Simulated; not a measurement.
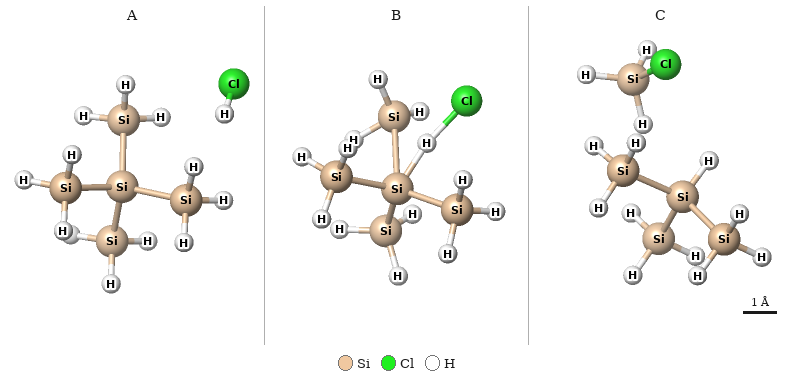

Three geometries of Si₅H₁₃Cl: a saddle point and the two relaxed ends that it joins, in shuffled order. The picture is a ball-and-stick view, seen from a free direction. Sticks join atoms that are closer than about 1.2 times the sum of their covalent radii (a little more with hydrogen).

Stationary points at PBE0-D4/def2-TZVP, single-point energies with CCSD(T)/CBS (def2-TZVPP where no basis is named). The energies are electronic, without zero-point or thermal terms, and both ends are the relaxed geometries reached downhill from the saddle, with any fragments still in contact. CCSD(T)/CBS stands for a frozen-core estimate: MP2 correlation extrapolated from def2-TZVPP and def2-QZVPP, CCSD(T) minus MP2 from the smaller set.

Q: Which frame is the transition state, what reaction does it lead through, and what barrier is to be expected?

A: Frame B is the saddle point. Counted by bonded pieces, C holds SiH₃Cl + Si₄H₁₀ and A holds HCl + Si₅H₁₂. From C over the saddle to A, bonds form: Si–Si (4.37 → 2.60 → 2.34 Å), Cl–H (3.31 → 1.81 → 1.28 Å). Bonds break: Cl–Si (2.06 → 2.61 → 4.00 Å), H–Si (1.49 → 1.71 → 4.17 Å). The saddle has one imaginary mode, 628i cm⁻¹. With CCSD(T)/CBS the barrier is 55.1 kcal/mol from C and 37.1 kcal/mol from A, and A lies 18.0 kcal/mol above C.

Of two of the runs behind this (PBE0-D4/def2-TZVP vibrational analysis; inputs of 19 atoms), the shorter needed 2.6 min of wall time and the longer 2.9 min, on one NVIDIA H100 GPU, with 4 threads of AMD EPYC 7R13. Launch command: `dft run in.yaml --threads 4 --pin off --events-out ev --progress --plain --max-ram 66560MiB --backend cuda --devices 0, --max-vram 37GiB`. The hosts and some GPUs were shared, and the program was a development build.
